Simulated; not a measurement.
FH5N2Si

Input

```
crystal:
  periodic: [false, false, false]
  atoms:
    - {symbol: Si, position_ang: [0.195109, -0.270619, -0.439676]}
    - {symbol: F, position_ang: [-0.517629, -1.560325, -1.072129]}
    - {symbol: H, position_ang: [1.384527, -0.050596, -1.296100]}
    - {symbol: N, position_ang: [-0.689700, 1.172829, -0.482399]}
    - {symbol: N, position_ang: [0.422773, -0.694072, 1.189988]}
    - {symbol: H, position_ang: [-0.674033, 1.773417, -1.289298]}
    - {symbol: H, position_ang: [-1.516088, 1.304975, 0.077277]}
    - {symbol: H, position_ang: [0.613258, -1.644895, 1.457404]}
    - {symbol: H, position_ang: [0.781785, -0.030713, 1.854932]}
basis:
  gaussian: {orbitals: def2-TZVPP}
hamiltonian: {xc: pbe0, dispersion: d4}
output: {orbitals: {seedname: orbitals}}
```

Run with:

```sh
dft run in.yaml --threads 4 --pin off --events-out ev --progress --plain --max-ram 9574MiB
```

The reactant side of a reaction path; geometry: PBE0-D4/def2-TZVP.

Theory: RKS PBE0-D4/def2-TZVPP.

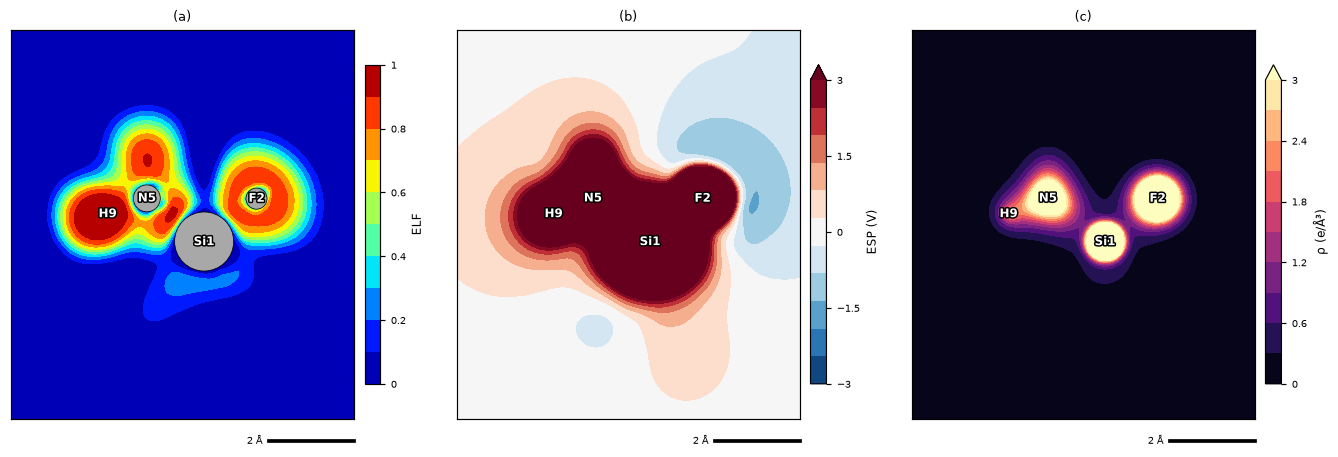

Figure 1. (a) ELF; (b) molecular electrostatic potential; (c) electron density on the plane of atoms F2, Si1 and N5. Grey discs cover the atomic cores in the ELF map.

Describe what can be read from this map.

Answer. The section cuts through Si, F, N and H sites. Si–F (1.60 Å): the density is about 1.2 e/Å³ at the midpoint; the ELF peaks at about 0.85 in the valence shell of F, 0.6 Å from its nucleus, and is about 0.50 at the midpoint. Si–N (1.70 Å): ρ at the midpoint is about 1.2 e/Å³; the ELF peaks at about 0.90 between the atoms (a shared but strongly polarised pair). N–H (1.01 Å): the density is about 2.9 e/Å³ at the midpoint; the ELF climbs to about 1 towards the hydrogen, as it does in any bond to H; a covalent bond by its length. The ELF also peaks beside F2, away from the bonds: lone-pair regions. In this plane, outside the dense part of the molecule, the potential is most negative (−1.5 V) near F2.

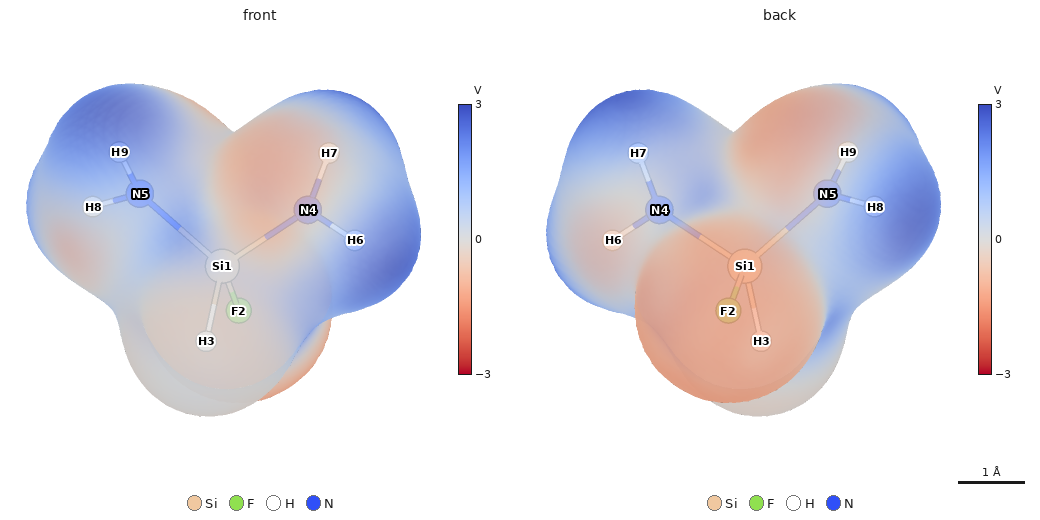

Figure 2. The molecular electrostatic potential painted on the density surface at 0.004 e/bohr³, seen from the front and from behind; the colour scale runs from red (negative) to blue (positive).

Describe the electrostatic potential map.

Answer. The most negative region (about −1.3 V) lies over F2, the most positive (about +2.6 V) over H6, H7, H8 and H9.

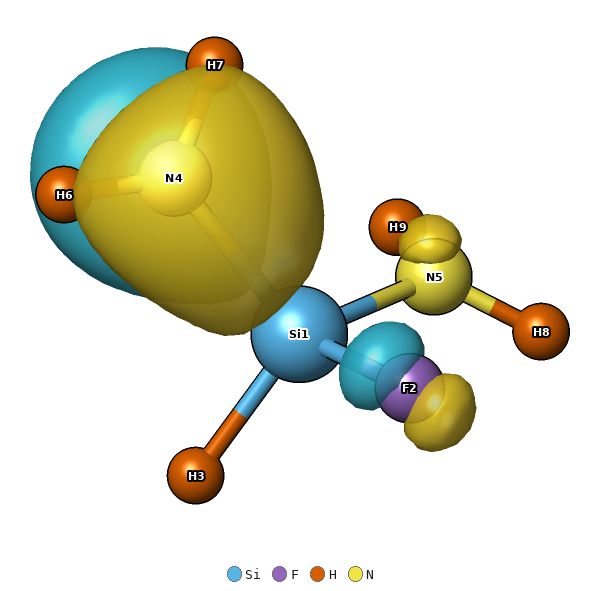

Figure 3. The HOMO−1 at ±0.15 Å⁻³ᐟ² (yellow and cyan are the two phases), seen at an oblique angle.

What is the character of this orbital?

Answer. It lies mainly on N4 (about 70 %); largely a lone pair of N4. Its energy is −7.94 eV.

Cost: the PBE0-D4/def2-TZVPP run behind this (9 atoms in its input) needed 1.6 s (wall time) on 4 threads of Arm Neoverse V2. The host was shared with other jobs. The program was a development build.
